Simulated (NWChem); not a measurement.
## ZnH₂O₂: single-point calculation

System: ZnH₂O₂, SMILES [OH][Zn][OH].
Method: PBE0/def2-TZVP, RKS, dispersion D3(BJ) (NWChem 7.3.0).

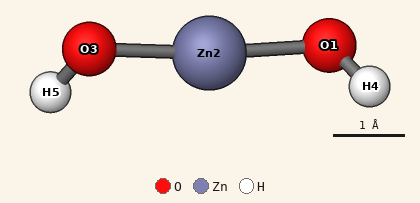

Fig. 1: The input geometry (ball-and-stick view, seen at a tilt; atoms are numbered from 1 in the order of the input). Sticks mark near contacts. Bond lengths as drawn: H–O 0.96 Å and O–Zn 1.77 Å.

## Results in brief

```json
{"quantity": "outcome", "value": "converged"}
{"quantity": "total energy", "value": "−1930.738705 hartree"}
{"quantity": "dispersion energy", "value": "−0.001673 hartree"}
{"quantity": "hardware", "value": "1 thread of Intel Xeon (Sapphire Rapids), 16 GiB of memory available, shared host"}
{"quantity": "wall time", "value": "24 s"}
{"quantity": "peak memory", "value": "0.13 GiB"}
```

## Input
```
start struct
title "H2O2Zn"
memory stack 880 mb heap 220 mb global 1100 mb

geometry units atomic noautosym nocenter noautoz
   O  -1.36623419 -0.49276498 -3.03856622
   Zn  0.06485540 -0.32042196 -0.02974429
   O   1.55868390 -0.45742711  2.95016484
   H  -2.95624975  0.36403684 -3.18105157
   H   2.69894465  0.90657721  3.29919725
end

basis spherical bse
   * library def2-TZVP
end

dft
   xc pbe0
   disp vdw 4
   grid fine
   convergence energy 1e-08
   iterations 100
   mulliken
   print low
end

task dft energy
```

Launch command:
```bash
nwchem struct.nw > struct.out
```

## Output
```
Northwest Computational Chemistry Package (NWChem) 7.3.0
             --------------------------------------------------------

           Job information
           ---------------

    nwchem branch   = 7.3.0
    use scalapack   = T
    input           = struct.nw
    prefix          = struct.
    data base       = ./struct.db
    status          = startup
    nproc           =        1

           Memory information
           ------------------

    heap     =     28835834 doubles =      220.0 Mbytes
    stack    =    115343359 doubles =      880.0 Mbytes
    global   =    144179200 doubles =     1100.0 Mbytes (distinct from heap & stack)
    total    =    288358393 doubles =     2200.0 Mbytes
    verify   = yes
    hardfail = no

           Directory information
           ---------------------

  0 permanent = .
  0 scratch   = .

                                NWChem Input Module
                                -------------------

                                      H2O2Zn
                                      ------

                             Geometry "geometry" -> ""
                             -------------------------

 Output coordinates in a.u. (scale by  1.000000000 to convert to a.u.)

  No.       Tag          Charge          X              Y              Z
 ---- ---------------- ---------- -------------- -------------- --------------
    1 O                    8.0000    -1.36623419    -0.49276498    -3.03856622
    2 Zn                  30.0000     0.06485540    -0.32042196    -0.02974429
    3 O                    8.0000     1.55868390    -0.45742711     2.95016484
    4 H                    1.0000    -2.95624975     0.36403684    -3.18105157
    5 H                    1.0000     2.69894465     0.90657721     3.29919725

      Atomic Mass
      -----------

      O                 15.994910
      Zn                63.929100
      H                  1.007825

 Effective nuclear repulsion energy (a.u.)     178.0920096608

            Nuclear Dipole moment (a.u.)
            ----------------------------
        X                 Y               Z
 ---------------- ---------------- ----------------
     3.2279545800   -15.9435814700    -1.4813940600

            XYZ format geometry
            -------------------
     5
 geometry
 O                    -0.72298005    -0.26076002    -1.60794011
 Zn                    0.03432000    -0.16956001    -0.01574000
 O                     0.82482006    -0.24206002     1.56116011
 H                    -1.56438011     0.19264001    -1.68334012
 H                     1.42822011     0.47974003     1.74586012

 ==============================================================================
                                internuclear distances
 ------------------------------------------------------------------------------
       center one      |      center two      | atomic units |       a.u.
 ------------------------------------------------------------------------------
    2 Zn               |   1 O                |     3.33627  |     3.33627
    3 O                |   2 Zn               |     3.33619  |     3.33619
    4 H                |   1 O                |     1.81178  |     1.81178
    5 H                |   3 O                |     1.81177  |     1.81177
 ------------------------------------------------------------------------------
                         number of included internuclear distances:          4
 ==============================================================================

 ==============================================================================
                                 internuclear angles
 ------------------------------------------------------------------------------
        center 1       |       center 2       |       center 3       |  degrees
 ------------------------------------------------------------------------------
    2 Zn               |   1 O                |   4 H                |   115.02
    1 O                |   2 Zn               |   3 O                |   174.55
    2 Zn               |   3 O                |   5 H                |   115.02
 ------------------------------------------------------------------------------
                            number of included internuclear angles:          3
 ==============================================================================

 Summary of "ao basis" -> "" (spherical)
 ------------------------------------------------------------------------------
       Tag                 Description            Shells   Functions and Types
 ---------------- ------------------------------  ------  ---------------------
 *                         def2-TZVP                  on all atoms

                                 NWChem DFT Module
                                 -----------------

                                      H2O2Zn

                      Basis "ao basis" -> "ao basis" (spherical)
                      -----
  [basis functions not shown]

 Summary of "ao basis" -> "ao basis" (spherical)
 ------------------------------------------------------------------------------
       Tag                 Description            Shells   Functions and Types
 ---------------- ------------------------------  ------  ---------------------
 O                         def2-TZVP                11       31   5s3p2d1f
 Zn                        def2-TZVP                16       48   6s5p4d1f
 H                         def2-TZVP                 4        6   3s1p

  Caching 1-el integrals
   Time after variat. SCF:      1.0

     ---------------------------------------------
      Total Density - Mulliken Population Analysis
     ---------------------------------------------

    Atom       Charge   Shell Charges
 -----------   ------   -------------------------------------------------------
    1 O    8     9.07   0.79  1.18  0.59  0.97  0.26  2.04  2.23  0.99  0.00  0.01  0.00
    2 Zn  30    28.75   2.00  2.00  1.18  0.80  0.43  0.15  5.99  4.77  1.25  0.16  0.02  5.44  3.38  1.12  0.07  0.00
    3 O    8     9.07   0.79  1.18  0.59  0.97  0.26  2.04  2.23  0.99  0.00  0.01  0.00
    4 H    1     0.56   0.20  0.26  0.05  0.04
    5 H    1     0.56   0.20  0.26  0.05  0.04
   Time prior to 1st pass:      1.0

           Memory utilization after 1st SCF pass:
           Heap Space remaining (MW):        0.00                 375
          Stack Space remaining (MW):      115.34           115342580

   convergence    iter        energy       DeltaE   RMS-Dens  Diis-err    time
 ---------------- ----- ----------------- --------- --------- ---------  ------
 d= 0,ls=0.0,diis     1  -1930.6054068288 -2.11D+03  1.05D-02  1.39D+00     3.3
 d= 0,ls=0.0,diis     2  -1930.3930859431  2.12D-01  6.25D-03  3.60D+00     5.5
 d= 0,ls=0.0,diis     3  -1930.7341133304 -3.41D-01  1.04D-03  6.61D-02     7.6
 d= 0,ls=0.0,diis     4  -1930.7369017302 -2.79D-03  3.69D-04  5.19D-02     9.8
 d= 0,ls=0.0,diis     5  -1930.7386668630 -1.77D-03  7.06D-05  8.36D-04    12.0
  Resetting Diis
 d= 0,ls=0.0,diis     6  -1930.7387037767 -3.69D-05  1.92D-05  9.49D-06    14.2
 d= 0,ls=0.0,diis     7  -1930.7387045150 -7.38D-07  4.31D-06  7.96D-07    16.4
 d= 0,ls=0.0,diis     8  -1930.7387044886  2.64D-08  2.27D-06  1.87D-06    18.6
 d= 0,ls=0.0,diis     9  -1930.7387045532 -6.46D-08  7.26D-07  5.18D-08    20.8
 d= 0,ls=0.0,diis    10  -1930.7387045550 -1.87D-09  2.38D-07  2.81D-09    23.0

         Total DFT energy =    -1930.738704555049
      One electron energy =    -3046.579538643522
           Coulomb energy =     1026.488592140053
    Exchange-Corr. energy =      -88.738094823133
 Nuclear repulsion energy =      178.092009660796

    Dispersion correction =       -0.001672889243

 Numeric. integr. density =       48.000000237283

     Total iterative time =     22.0s

     ---------------------------------------------
      Total Density - Mulliken Population Analysis
     ---------------------------------------------

    Atom       Charge   Shell Charges
 -----------   ------   -------------------------------------------------------
    1 O    8     8.64   0.79  1.18  0.58  0.95  0.28  1.87  1.94  1.04  0.00  0.02  0.00
    2 Zn  30    29.36   2.00  2.00  1.19  0.79  0.69  0.13  5.99  4.81  1.22  0.40  0.07  5.43  3.23  1.24  0.17  0.00
    3 O    8     8.64   0.79  1.18  0.58  0.95  0.28  1.87  1.94  1.04  0.00  0.02  0.00
    4 H    1     0.68   0.26  0.33  0.04  0.05
    5 H    1     0.68   0.26  0.33  0.04  0.05

     -------------------------------------------
      Total Density - Lowdin Population Analysis
     -------------------------------------------

    Atom       Charge   Shell Charges
 -----------   ------   -------------------------------------------------------
    1 O    8     8.39   0.87  1.09  0.55  0.64  0.34  1.73  1.97  1.16  0.00  0.03  0.00
    2 Zn  30    29.55   2.00  2.00  1.11  0.84  0.42  0.17  5.93  4.32  1.73  0.49  0.18  5.17  3.48  1.24  0.49  0.00
    3 O    8     8.39   0.87  1.09  0.55  0.64  0.34  1.73  1.97  1.16  0.00  0.03  0.00
    4 H    1     0.84   0.25  0.32  0.10  0.17
    5 H    1     0.84   0.25  0.32  0.10  0.17

 Task  times  cpu:       23.0s     wall:       23.0s
 Total times  cpu:       23.0s     wall:       23.0s
```

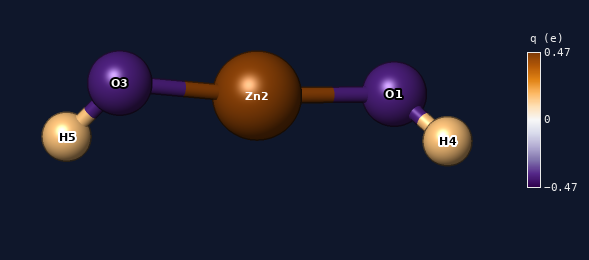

Fig. 2: Löwdin charges, as the colour of each atom (ball-and-stick view, seen at a tilt; atoms are numbered from 1 in the order of the input). By element: O −0.39, Zn +0.45 and H +0.16 e.
